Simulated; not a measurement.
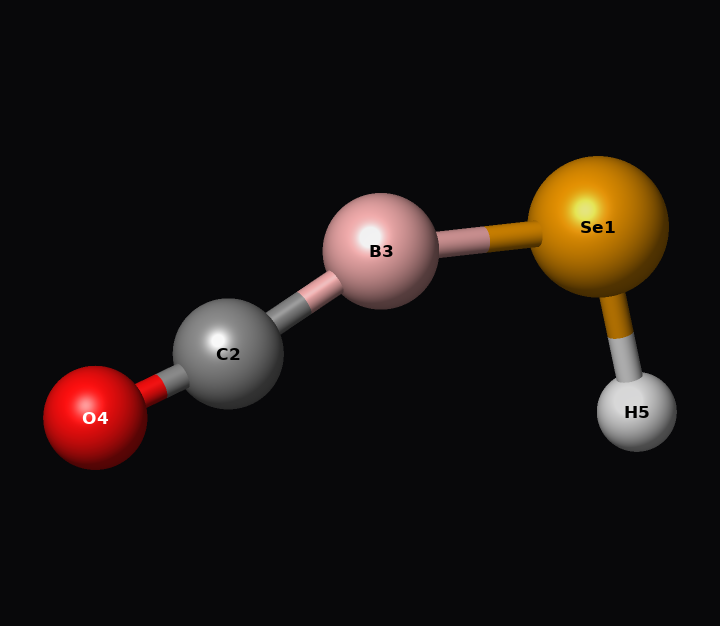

Numbered structure. The geometry was computed by an optimisation with PBE-D4/def2-SVP. No frequency run is at hand to confirm it as a minimum.

List the bonds and their lengths.

| bond | length (Å) |
| --- | --- |
| Se1–B3 | 1.840 |
| Se1–H5 | 1.521 |
| C2–B3 | 1.439 |
| C2–O4 | 1.180 |

The run behind this (5 atoms in its input) took 47 s (wall time) on 2 threads of Arm Neoverse V1. The host was shared with other jobs. The program was a development build.
